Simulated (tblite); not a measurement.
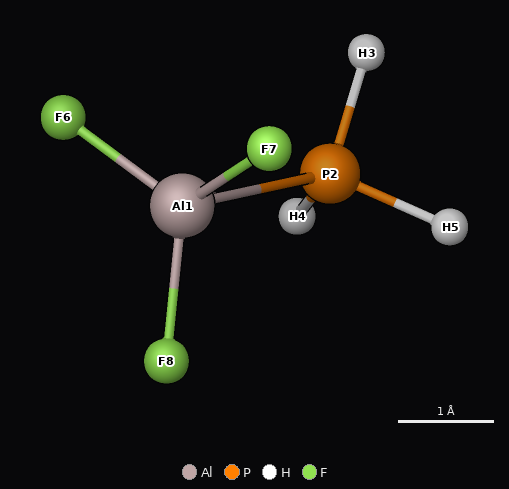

**Figure 1.** The structure (ball-and-stick view, seen at a tilt; atoms are numbered from 1 in the order of the input). Sticks mark near contacts. Bond lengths as drawn: Al–F 1.65 Å, Al–P 2.45 Å and H–P 1.38 Å.

**Energy and gradient calculation, with input and output: AlPH$_{3}$F$_{3}$ (charge +1)**

System: AlPH$_{3}$F$_{3}$ (Al(PH3)F3), charge +1, multiplicity 2.
Method: GFN1-xTB, R-SCC, ALPB solvent furane (tblite 0.8.0).

The geometry is that of the parent species in another charge or spin state. The geometry comes from this level: GFN2-xTB.

### The input (run.py)
```python
import json
import numpy as np
from ase.io.zmatrix import parse_zmatrix
from tblite.ase import TBLite
from ase.units import Hartree
from ase.units import Debye

system = parse_zmatrix("""
Al
P 1 2.449064
H 2 1.378949 1 120.09796
H 2 1.378813 3 97.57592 1 130.19437
H 2 1.378885 4 97.53837 3 -98.7832
F 1 1.648407 2 99.13559 4 -63.66559
F 1 1.648209 6 117.43297 2 105.69945
F 1 1.648313 7 117.59706 6 -149.25638
""")
start = system.get_positions()

system.calc = TBLite(
    method="GFN1-xTB",
    charge=1,
    multiplicity=2,
    solvation=("alpb", "furane"),
)
print(f"Energy: {system.get_potential_energy() / Hartree:.6f} Eh")
print(f"Dipole: {np.linalg.norm(system.get_dipole_moment()) / Debye:.4f} D")
print("Charges:", np.round(system.get_charges(), 4))
print("Forces (eV/angstrom):")
for a, F in zip(system, system.get_forces()):
    print(f"{a.symbol:<2} {F[0]:11.6f} {F[1]:11.6f} {F[2]:11.6f}")
json.dump(dict(energy=system.get_potential_energy(), forces=system.get_forces().tolist(), dipole=system.get_dipole_moment().tolist(), charges=system.get_charges().tolist(),
               symbols=system.get_chemical_symbols(), start=start.tolist(), final=system.positions.tolist()), open("results.json", "w"))
```

Launch command:
```bash
python run.py
```

### The program's output
```
------------------------------------------------------------
  cycle        total energy    energy error   density error
------------------------------------------------------------
      1     -20.21659496091  -2.0269512E+01   5.7352410E-01
      2     -20.52526907845  -3.0867412E-01   2.7904657E-01
      3     -20.46209449574   6.3174583E-02   2.5366903E-01
      4     -20.65725629493  -1.9516180E-01   7.4800918E-02
      5     -20.63483957054   2.2416724E-02   7.2721265E-02
      6     -20.65172279345  -1.6883223E-02   4.1308705E-02
      7     -20.65866085345  -6.9380600E-03   1.0335778E-02
      8     -20.65860242842   5.8425032E-05   9.7675899E-03
      9     -20.65883713230  -2.3470388E-04   3.7537441E-03
     10     -20.65887864611  -4.1513808E-05   1.3344148E-03
     11     -20.65888416905  -5.5229411E-06   5.1286527E-04
     12     -20.65888510756  -9.3850927E-07   1.6527456E-04
     13     -20.65888517509  -6.7525455E-08   7.6831611E-05
     14     -20.65888519346  -1.8369615E-08   3.2828195E-05
     15     -20.65888519743  -3.9750176E-09   6.4317555E-06
------------------------------------------------------------

 total:                                   0.007 sec
Energy: -20.658885 Eh
Dipole: 12.5796 D
Charges: [ 0.8422  0.1007  0.2439  0.243   0.2436 -0.2245 -0.2243 -0.2246]
Forces (eV/angstrom):
Al    0.306341    0.009217    0.000648
P     0.582173   -0.017089   -0.014387
H    -0.443835    0.197679    0.006886
H    -0.438632   -0.090865   -0.168667
H    -0.442926   -0.093838    0.172462
F     0.145663   -0.157529    0.229129
F     0.147052   -0.123457   -0.246341
F     0.144164    0.275883    0.020270
```

### Key numbers

```json
{"quantity": "outcome", "value": "converged"}
{"quantity": "total energy", "value": "−20.658885 hartree"}
{"quantity": "largest force", "value": "0.583 eV/Å"}
{"quantity": "hardware", "value": "1 thread of Intel Xeon (Sapphire Rapids), 192 GiB of memory available, shared host"}
{"quantity": "wall time", "value": "0.69 s"}
{"quantity": "peak memory", "value": "0.11 GiB"}
```
